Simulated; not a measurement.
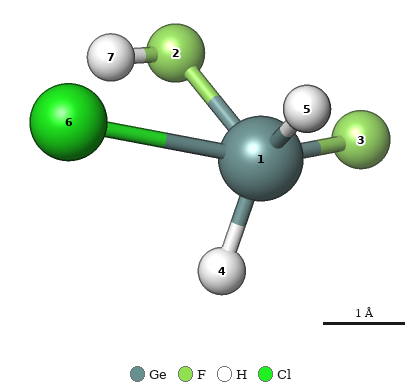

Fig. 1: The starting structure (ball-and-stick view, seen at a tilt; atoms are numbered from 1 in the order of the input). Sticks mark near contacts.

Molecular dynamics of GeH3ClF2 (part 1 of 4)

GeH3ClF2, computed with RHF/def2-SVP.

It belongs to a series of runs on one base structure; here: dynamics from the highest image of the converged band. Figures and captions count atoms from 1; the log counts them from 0 in places.

**What the program printed**
```
Engine: dft, aarch64-unknown-linux-gnu
Functional definition: HF
  exchange = exact_x
  correlation = 0
954 factors; integrals over basis functions are off by at most 3.4e-4 eV
mean field evaluation 1: about -74419.1035 eV, gradient 3.4e1 eV
mean field evaluation 2: about -74419.1405 eV, gradient 3.4e1 eV
mean field evaluation 4: about -74421.5674 eV, gradient 2.3e0 eV
mean field evaluation 8: about -74421.5881 eV, gradient 9.3e-5 eV
mean field -74421.58812206 eV, -2734.9429187217 hartree, gradient 2.1e-5 eV, S^2 0.000000; 0 other end points of the search recorded, 0 dependent functions left out
the calculation of the forces begins
reference -74421.58812206 eV, -2734.9429187217 hartree; 35, 35 occupied and 58, 58 virtual orbitals, 954 factors
md step     0: t =     0.00 fs  T =   100.0 K  F+E_penalty+E_count = -74421.58812206 eV  E_kin = 0.064630 eV  conserved = -74421.52349207 eV  (34 SCF iters)
these checks for a lower state are left out or cut short: starts, cluster_reference, orbital_swaps, neighbouring_geometries, increment
954 factors; integrals over basis functions are off by at most 3.3e-4 eV
mean field evaluation 16: about -74421.5872 eV, gradient 4.4e-3 eV
mean field -74421.58724368 eV, -2734.9428864416 hartree, gradient 5.7e-5 eV, S^2 0.000000; 0 other end points of the search recorded, 0 dependent functions left out
the calculation of the forces begins
reference -74421.58724368 eV, -2734.9428864416 hartree; 35, 35 occupied and 58, 58 virtual orbitals, 954 factors
md step     1: t =     0.50 fs  T =    98.6 K  F+E_penalty+E_count = -74421.58724368 eV  E_kin = 0.063748 eV  conserved = -74421.52349611 eV  (36 SCF iters)
[... from here on the SCF iterations and repeated set-up lines of each step are left out, up to the last step ...]
md step     2: t =     1.00 fs  T =    94.5 K  F+E_penalty+E_count = -74421.58455905 eV  E_kin = 0.061078 eV  conserved = -74421.52348112 eV  (37 SCF iters)
md step     3: t =     1.50 fs  T =    88.0 K  F+E_penalty+E_count = -74421.58035152 eV  E_kin = 0.056905 eV  conserved = -74421.52344655 eV  (37 SCF iters)
md step     4: t =     2.00 fs  T =    80.2 K  F+E_penalty+E_count = -74421.57520298 eV  E_kin = 0.051806 eV  conserved = -74421.52339746 eV  (36 SCF iters)
md step     5: t =     2.50 fs  T =    72.0 K  F+E_penalty+E_count = -74421.56990866 eV  E_kin = 0.046564 eV  conserved = -74421.52334488 eV  (28 SCF iters)
md step     6: t =     3.00 fs  T =    65.0 K  F+E_penalty+E_count = -74421.56530437 eV  E_kin = 0.042001 eV  conserved = -74421.52330316 eV  (27 SCF iters)
md step     7: t =     3.50 fs  T =    60.0 K  F+E_penalty+E_count = -74421.56204625 eV  E_kin = 0.038761 eV  conserved = -74421.52328489 eV  (26 SCF iters)
md step     8: t =     4.00 fs  T =    57.4 K  F+E_penalty+E_count = -74421.56042062 eV  E_kin = 0.037125 eV  conserved = -74421.52329541 eV  (28 SCF iters)
md step     9: t =     4.50 fs  T =    57.1 K  F+E_penalty+E_count = -74421.56026419 eV  E_kin = 0.036934 eV  conserved = -74421.52333030 eV  (26 SCF iters)
md step    10: t =     5.00 fs  T =    58.3 K  F+E_penalty+E_count = -74421.56103163 eV  E_kin = 0.037654 eV  conserved = -74421.52337742 eV  (27 SCF iters)
md step    11: t =     5.50 fs  T =    59.7 K  F+E_penalty+E_count = -74421.56198018 eV  E_kin = 0.038558 eV  conserved = -74421.52342221 eV  (36 SCF iters)
md step    12: t =     6.00 fs  T =    60.3 K  F+E_penalty+E_count = -74421.56239332 eV  E_kin = 0.038940 eV  conserved = -74421.52345308 eV  (37 SCF iters)
md step    13: t =     6.50 fs  T =    59.3 K  F+E_penalty+E_count = -74421.56176288 eV  E_kin = 0.038299 eV  conserved = -74421.52346431 eV  (36 SCF iters)
md step    14: t =     7.00 fs  T =    56.4 K  F+E_penalty+E_count = -74421.55988394 eV  E_kin = 0.036428 eV  conserved = -74421.52345593 eV  (36 SCF iters)
md step    15: t =     7.50 fs  T =    51.7 K  F+E_penalty+E_count = -74421.55686083 eV  E_kin = 0.033429 eV  conserved = -74421.52343198 eV  (36 SCF iters)
md step    16: t =     8.00 fs  T =    45.9 K  F+E_penalty+E_count = -74421.55304952 eV  E_kin = 0.029651 eV  conserved = -74421.52339837 eV  (37 SCF iters)
md step    17: t =     8.50 fs  T =    39.6 K  F+E_penalty+E_count = -74421.54896864 eV  E_kin = 0.025608 eV  conserved = -74421.52336081 eV  (28 SCF iters)
md step    18: t =     9.00 fs  T =    33.9 K  F+E_penalty+E_count = -74421.54520552 eV  E_kin = 0.021881 eV  conserved = -74421.52332478 eV  (27 SCF iters)
md step    19: t =     9.50 fs  T =    29.5 K  F+E_penalty+E_count = -74421.54232893 eV  E_kin = 0.019034 eV  conserved = -74421.52329472 eV  (26 SCF iters)
md step    20: t =    10.00 fs  T =    27.1 K  F+E_penalty+E_count = -74421.54081577 eV  E_kin = 0.017542 eV  conserved = -74421.52327418 eV  (25 SCF iters)
md step    21: t =    10.50 fs  T =    27.4 K  F+E_penalty+E_count = -74421.54099217 eV  E_kin = 0.017726 eV  conserved = -74421.52326588 eV  (36 SCF iters)
md step    22: t =    11.00 fs  T =    30.5 K  F+E_penalty+E_count = -74421.54298902 eV  E_kin = 0.019717 eV  conserved = -74421.52327170 eV  (27 SCF iters)
md step    23: t =    11.50 fs  T =    36.2 K  F+E_penalty+E_count = -74421.54671270 eV  E_kin = 0.023420 eV  conserved = -74421.52329251 eV  (27 SCF iters)
md step    24: t =    12.00 fs  T =    44.1 K  F+E_penalty+E_count = -74421.55183385 eV  E_kin = 0.028506 eV  conserved = -74421.52332786 eV  (27 SCF iters)
md step    25: t =    12.50 fs  T =    53.3 K  F+E_penalty+E_count = -74421.55779955 eV  E_kin = 0.034424 eV  conserved = -74421.52337529 eV  (36 SCF iters)
md step    26: t =    13.00 fs  T =    62.6 K  F+E_penalty+E_count = -74421.56387840 eV  E_kin = 0.040449 eV  conserved = -74421.52342956 eV  (37 SCF iters)
md step    27: t =    13.50 fs  T =    70.8 K  F+E_penalty+E_count = -74421.56925013 eV  E_kin = 0.045768 eV  conserved = -74421.52348177 eV  (35 SCF iters)
md step    28: t =    14.00 fs  T =    76.8 K  F+E_penalty+E_count = -74421.57314934 eV  E_kin = 0.049630 eV  conserved = -74421.52351961 eV  (35 SCF iters)
md step    29: t =    14.50 fs  T =    79.7 K  F+E_penalty+E_count = -74421.57505747 eV  E_kin = 0.051528 eV  conserved = -74421.52352939 eV  (35 SCF iters)
md step    30: t =    15.00 fs  T =    79.5 K  F+E_penalty+E_count = -74421.57490619 eV  E_kin = 0.051405 eV  conserved = -74421.52350142 eV  (35 SCF iters)
md step    31: t =    15.50 fs  T =    77.0 K  F+E_penalty+E_count = -74421.57321121 eV  E_kin = 0.049774 eV  conserved = -74421.52343712 eV  (37 SCF iters)
md step    32: t =    16.00 fs  T =    73.8 K  F+E_penalty+E_count = -74421.57103121 eV  E_kin = 0.047677 eV  conserved = -74421.52335419 eV  (36 SCF iters)
md step    33: t =    16.50 fs  T =    71.8 K  F+E_penalty+E_count = -74421.56968297 eV  E_kin = 0.046399 eV  conserved = -74421.52328375 eV  (27 SCF iters)
md step    34: t =    17.00 fs  T =    72.7 K  F+E_penalty+E_count = -74421.57026479 eV  E_kin = 0.047008 eV  conserved = -74421.52325699 eV  (27 SCF iters)
md step    35: t =    17.50 fs  T =    77.2 K  F+E_penalty+E_count = -74421.57318875 eV  E_kin = 0.049901 eV  conserved = -74421.52328797 eV  (26 SCF iters)
md step    36: t =    18.00 fs  T =    84.5 K  F+E_penalty+E_count = -74421.57797365 eV  E_kin = 0.054609 eV  conserved = -74421.52336480 eV  (27 SCF iters)
md step    37: t =    18.50 fs  T =    92.8 K  F+E_penalty+E_count = -74421.58342505 eV  E_kin = 0.059969 eV  conserved = -74421.52345647 eV  (37 SCF iters)
md step    38: t =    19.00 fs  T =    99.9 K  F+E_penalty+E_count = -74421.58810313 eV  E_kin = 0.064573 eV  conserved = -74421.52352991 eV  (35 SCF iters)
md step    39: t =    19.50 fs  T =   104.1 K  F+E_penalty+E_count = -74421.59082990 eV  E_kin = 0.067265 eV  conserved = -74421.52356454 eV  (36 SCF iters)
md step    40: t =    20.00 fs  T =   104.4 K  F+E_penalty+E_count = -74421.59101600 eV  E_kin = 0.067459 eV  conserved = -74421.52355689 eV  (36 SCF iters)
md step    41: t =    20.50 fs  T =   100.9 K  F+E_penalty+E_count = -74421.58873125 eV  E_kin = 0.065215 eV  conserved = -74421.52351601 eV  (36 SCF iters)
md step    42: t =    21.00 fs  T =    94.6 K  F+E_penalty+E_count = -74421.58457698 eV  E_kin = 0.061120 eV  conserved = -74421.52345667 eV  (36 SCF iters)
md step    43: t =    21.50 fs  T =    86.8 K  F+E_penalty+E_count = -74421.57946541 eV  E_kin = 0.056073 eV  conserved = -74421.52339274 eV  (36 SCF iters)
md step    44: t =    22.00 fs  T =    79.0 K  F+E_penalty+E_count = -74421.57439691 eV  E_kin = 0.051061 eV  conserved = -74421.52333551 eV  (27 SCF iters)
md step    45: t =    22.50 fs  T =    72.7 K  F+E_penalty+E_count = -74421.57027521 eV  E_kin = 0.046982 eV  conserved = -74421.52329325 eV  (27 SCF iters)
md step    46: t =    23.00 fs  T =    68.9 K  F+E_penalty+E_count = -74421.56777002 eV  E_kin = 0.044498 eV  conserved = -74421.52327179 eV  (27 SCF iters)
md step    47: t =    23.50 fs  T =    68.0 K  F+E_penalty+E_count = -74421.56721953 eV  E_kin = 0.043944 eV  conserved = -74421.52327517 eV  (27 SCF iters)
md step    48: t =    24.00 fs  T =    70.0 K  F+E_penalty+E_count = -74421.56856671 eV  E_kin = 0.045261 eV  conserved = -74421.52330537 eV  (28 SCF iters)
md step    49: t =    24.50 fs  T =    74.2 K  F+E_penalty+E_count = -74421.57133493 eV  E_kin = 0.047974 eV  conserved = -74421.52336083 eV  (37 SCF iters)
md step    50: t =    25.00 fs  T =    79.3 K  F+E_penalty+E_count = -74421.57466449 eV  E_kin = 0.051230 eV  conserved = -74421.52343415 eV  (36 SCF iters)
md step    51: t =    25.50 fs  T =    83.5 K  F+E_penalty+E_count = -74421.57744403 eV  E_kin = 0.053934 eV  conserved = -74421.52350968 eV  (36 SCF iters)
md step    52: t =    26.00 fs  T =    85.1 K  F+E_penalty+E_count = -74421.57856690 eV  E_kin = 0.055003 eV  conserved = -74421.52356343 eV  (36 SCF iters)
md step    53: t =    26.50 fs  T =    83.1 K  F+E_penalty+E_count = -74421.57730498 eV  E_kin = 0.053736 eV  conserved = -74421.52356874 eV  (36 SCF iters)
md step    54: t =    27.00 fs  T =    77.7 K  F+E_penalty+E_count = -74421.57370596 eV  E_kin = 0.050197 eV  conserved = -74421.52350894 eV  (36 SCF iters)
md step    55: t =    27.50 fs  T =    70.3 K  F+E_penalty+E_count = -74421.56881604 eV  E_kin = 0.045422 eV  conserved = -74421.52339397 eV  (37 SCF iters)
md step    56: t =    28.00 fs  T =    63.8 K  F+E_penalty+E_count = -74421.56449092 eV  E_kin = 0.041223 eV  conserved = -74421.52326749 eV  (27 SCF iters)
md step    57: t =    28.50 fs  T =    61.2 K  F+E_penalty+E_count = -74421.56271234 eV  E_kin = 0.039522 eV  conserved = -74421.52319074 eV  (28 SCF iters)
md step    58: t =    29.00 fs  T =    64.1 K  F+E_penalty+E_count = -74421.56466545 eV  E_kin = 0.041459 eV  conserved = -74421.52320603 eV  (26 SCF iters)
md step    59: t =    29.50 fs  T =    72.4 K  F+E_penalty+E_count = -74421.57011143 eV  E_kin = 0.046804 eV  conserved = -74421.52330737 eV  (27 SCF iters)
md step    60: t =    30.00 fs  T =    83.6 K  F+E_penalty+E_count = -74421.57748107 eV  E_kin = 0.054037 eV  conserved = -74421.52344400 eV  (36 SCF iters)
md step    61: t =    30.50 fs  T =    94.5 K  F+E_penalty+E_count = -74421.58463520 eV  E_kin = 0.061081 eV  conserved = -74421.52355430 eV  (35 SCF iters)
md step    62: t =    31.00 fs  T =   102.4 K  F+E_penalty+E_count = -74421.58980325 eV  E_kin = 0.066203 eV  conserved = -74421.52359978 eV  (36 SCF iters)
md step    63: t =    31.50 fs  T =   106.2 K  F+E_penalty+E_count = -74421.59219373 eV  E_kin = 0.068617 eV  conserved = -74421.52357639 eV  (35 SCF iters)
md step    64: t =    32.00 fs  T =   106.1 K  F+E_penalty+E_count = -74421.59208901 eV  E_kin = 0.068584 eV  conserved = -74421.52350474 eV  (36 SCF iters)
md step    65: t =    32.50 fs  T =   103.9 K  F+E_penalty+E_count = -74421.59055277 eV  E_kin = 0.067139 eV  conserved = -74421.52341353 eV  (36 SCF iters)
md step    66: t =    33.00 fs  T =   101.6 K  F+E_penalty+E_count = -74421.58898992 eV  E_kin = 0.065662 eV  conserved = -74421.52332828 eV  (35 SCF iters)
md step    67: t =    33.50 fs  T =   101.3 K  F+E_penalty+E_count = -74421.58873802 eV  E_kin = 0.065471 eV  conserved = -74421.52326710 eV  (26 SCF iters)
md step    68: t =    34.00 fs  T =   104.5 K  F+E_penalty+E_count = -74421.59076390 eV  E_kin = 0.067522 eV  conserved = -74421.52324179 eV  (27 SCF iters)
md step    69: t =    34.50 fs  T =   111.7 K  F+E_penalty+E_count = -74421.59546505 eV  E_kin = 0.072206 eV  conserved = -74421.52325926 eV  (27 SCF iters)
md step    70: t =    35.00 fs  T =   122.6 K  F+E_penalty+E_count = -74421.60255854 eV  E_kin = 0.079237 eV  conserved = -74421.52332162 eV  (27 SCF iters)
md step    71: t =    35.50 fs  T =   135.6 K  F+E_penalty+E_count = -74421.61105987 eV  E_kin = 0.087636 eV  conserved = -74421.52342339 eV  (37 SCF iters)
md step    72: t =    36.00 fs  T =   148.3 K  F+E_penalty+E_count = -74421.61939398 eV  E_kin = 0.095848 eV  conserved = -74421.52354635 eV  (35 SCF iters)
md step    73: t =    36.50 fs  T =   157.9 K  F+E_penalty+E_count = -74421.62571113 eV  E_kin = 0.102056 eV  conserved = -74421.52365495 eV  (35 SCF iters)
md step    74: t =    37.00 fs  T =   162.1 K  F+E_penalty+E_count = -74421.62845803 eV  E_kin = 0.104758 eV  conserved = -74421.52370030 eV  (35 SCF iters)
md step    75: t =    37.50 fs  T =   160.1 K  F+E_penalty+E_count = -74421.62712193 eV  E_kin = 0.103482 eV  conserved = -74421.52364030 eV  (35 SCF iters)
md step    76: t =    38.00 fs  T =   153.7 K  F+E_penalty+E_count = -74421.62282400 eV  E_kin = 0.099349 eV  conserved = -74421.52347503 eV  (35 SCF iters)
md step    77: t =    38.50 fs  T =   146.9 K  F+E_penalty+E_count = -74421.61824368 eV  E_kin = 0.094971 eV  conserved = -74421.52327268 eV  (37 SCF iters)
md step    78: t =    39.00 fs  T =   144.5 K  F+E_penalty+E_count = -74421.61653600 eV  E_kin = 0.093389 eV  conserved = -74421.52314740 eV  (27 SCF iters)
md step    79: t =    39.50 fs  T =   149.2 K  F+E_penalty+E_count = -74421.61961758 eV  E_kin = 0.096435 eV  conserved = -74421.52318265 eV  (26 SCF iters)
md step    80: t =    40.00 fs  T =   160.3 K  F+E_penalty+E_count = -74421.62694146 eV  E_kin = 0.103579 eV  conserved = -74421.52336288 eV  (36 SCF iters)
md step    81: t =    40.50 fs  T =   173.5 K  F+E_penalty+E_count = -74421.63573863 eV  E_kin = 0.112155 eV  conserved = -74421.52358343 eV  (36 SCF iters)
md step    82: t =    41.00 fs  T =   183.9 K  F+E_penalty+E_count = -74421.64258296 eV  E_kin = 0.118854 eV  conserved = -74421.52372875 eV  (35 SCF iters)
md step    83: t =    41.50 fs  T =   187.8 K  F+E_penalty+E_count = -74421.64514707 eV  E_kin = 0.121404 eV  conserved = -74421.52374304 eV  (35 SCF iters)
md step    84: t =    42.00 fs  T =   184.8 K  F+E_penalty+E_count = -74421.64310304 eV  E_kin = 0.119462 eV  conserved = -74421.52364146 eV  (36 SCF iters)
md step    85: t =    42.50 fs  T =   177.1 K  F+E_penalty+E_count = -74421.63794861 eV  E_kin = 0.114470 eV  conserved = -74421.52347909 eV  (36 SCF iters)
md step    86: t =    43.00 fs  T =   168.4 K  F+E_penalty+E_count = -74421.63218216 eV  E_kin = 0.108866 eV  conserved = -74421.52331661 eV  (37 SCF iters)
md step    87: t =    43.50 fs  T =   162.7 K  F+E_penalty+E_count = -74421.62834650 eV  E_kin = 0.105145 eV  conserved = -74421.52320199 eV  (27 SCF iters)
md step    88: t =    44.00 fs  T =   162.6 K  F+E_penalty+E_count = -74421.62824730 eV  E_kin = 0.105081 eV  conserved = -74421.52316613 eV  (35 SCF iters)
md step    89: t =    44.50 fs  T =   169.0 K  F+E_penalty+E_count = -74421.63244333 eV  E_kin = 0.109220 eV  conserved = -74421.52322326 eV  (27 SCF iters)
md step    90: t =    45.00 fs  T =   180.5 K  F+E_penalty+E_count = -74421.64002910 eV  E_kin = 0.116662 eV  conserved = -74421.52336696 eV  (37 SCF iters)
md step    91: t =    45.50 fs  T =   193.7 K  F+E_penalty+E_count = -74421.64877082 eV  E_kin = 0.125209 eV  conserved = -74421.52356207 eV  (35 SCF iters)
md step    92: t =    46.00 fs  T =   204.2 K  F+E_penalty+E_count = -74421.65571025 eV  E_kin = 0.131972 eV  conserved = -74421.52373792 eV  (36 SCF iters)
md step    93: t =    46.50 fs  T =   208.1 K  F+E_penalty+E_count = -74421.65829924 eV  E_kin = 0.134498 eV  conserved = -74421.52380076 eV  (35 SCF iters)
md step    94: t =    47.00 fs  T =   204.5 K  F+E_penalty+E_count = -74421.65582471 eV  E_kin = 0.132143 eV  conserved = -74421.52368170 eV  (35 SCF iters)
md step    95: t =    47.50 fs  T =   196.4 K  F+E_penalty+E_count = -74421.65036435 eV  E_kin = 0.126955 eV  conserved = -74421.52340918 eV  (34 SCF iters)
md step    96: t =    48.00 fs  T =   190.5 K  F+E_penalty+E_count = -74421.64623138 eV  E_kin = 0.123094 eV  conserved = -74421.52313753 eV  (37 SCF iters)
md step    97: t =    48.50 fs  T =   192.7 K  F+E_penalty+E_count = -74421.64759210 eV  E_kin = 0.124533 eV  conserved = -74421.52305891 eV  (26 SCF iters)
md step    98: t =    49.00 fs  T =   204.8 K  F+E_penalty+E_count = -74421.65563003 eV  E_kin = 0.132390 eV  conserved = -74421.52323954 eV  (27 SCF iters)
md step    99: t =    49.50 fs  T =   222.9 K  F+E_penalty+E_count = -74421.66759278 eV  E_kin = 0.144038 eV  conserved = -74421.52355453 eV  (37 SCF iters)
md step   100: t =    50.00 fs  T =   239.6 K  F+E_penalty+E_count = -74421.67863470 eV  E_kin = 0.154836 eV  conserved = -74421.52379914 eV  (35 SCF iters)
md step   101: t =    50.50 fs  T =   249.2 K  F+E_penalty+E_count = -74421.68488056 eV  E_kin = 0.161033 eV  conserved = -74421.52384789 eV  (36 SCF iters)
md step   102: t =    51.00 fs  T =   250.2 K  F+E_penalty+E_count = -74421.68539932 eV  E_kin = 0.161690 eV  conserved = -74421.52370953 eV  (35 SCF iters)
md step   103: t =    51.50 fs  T =   245.6 K  F+E_penalty+E_count = -74421.68218337 eV  E_kin = 0.158707 eV  conserved = -74421.52347661 eV  (35 SCF iters)
md step   104: t =    52.00 fs  T =   240.6 K  F+E_penalty+E_count = -74421.67878112 eV  E_kin = 0.155526 eV  conserved = -74421.52325509 eV  (36 SCF iters)
md step   105: t =    52.50 fs  T =   240.6 K  F+E_penalty+E_count = -74421.67863758 eV  E_kin = 0.155513 eV  conserved = -74421.52312412 eV  (27 SCF iters)
md step   106: t =    53.00 fs  T =   248.6 K  F+E_penalty+E_count = -74421.68380662 eV  E_kin = 0.160681 eV  conserved = -74421.52312602 eV  (27 SCF iters)
md step   107: t =    53.50 fs  T =   264.6 K  F+E_penalty+E_count = -74421.69425123 eV  E_kin = 0.170985 eV  conserved = -74421.52326604 eV  (28 SCF iters)
md step   108: t =    54.00 fs  T =   285.1 K  F+E_penalty+E_count = -74421.70777420 eV  E_kin = 0.184267 eV  conserved = -74421.52350750 eV  (37 SCF iters)
md step   109: t =    54.50 fs  T =   304.6 K  F+E_penalty+E_count = -74421.72065114 eV  E_kin = 0.196887 eV  conserved = -74421.52376436 eV  (36 SCF iters)
md step   110: t =    55.00 fs  T =   317.4 K  F+E_penalty+E_count = -74421.72903826 eV  E_kin = 0.205128 eV  conserved = -74421.52390986 eV  (36 SCF iters)
md step   111: t =    55.50 fs  T =   320.5 K  F+E_penalty+E_count = -74421.73094148 eV  E_kin = 0.207111 eV  conserved = -74421.52383040 eV  (36 SCF iters)
md step   112: t =    56.00 fs  T =   316.2 K  F+E_penalty+E_count = -74421.72786138 eV  E_kin = 0.204337 eV  conserved = -74421.52352432 eV  (36 SCF iters)
md step   113: t =    56.50 fs  T =   311.8 K  F+E_penalty+E_count = -74421.72465468 eV  E_kin = 0.201488 eV  conserved = -74421.52316696 eV  (36 SCF iters)
```

Cost: the run behind this (7 atoms in its input) took 2.8 min of wall time on 2 threads of Arm Neoverse V2, with a peak memory of 0.19 GiB. The command was `dft run input.yaml --threads 2 --pin off --max-ram 3072MiB --backend cpu --events-out ev --progress --plain --runs-dir out`. The host was shared, so the time is rough. The program was a development build.
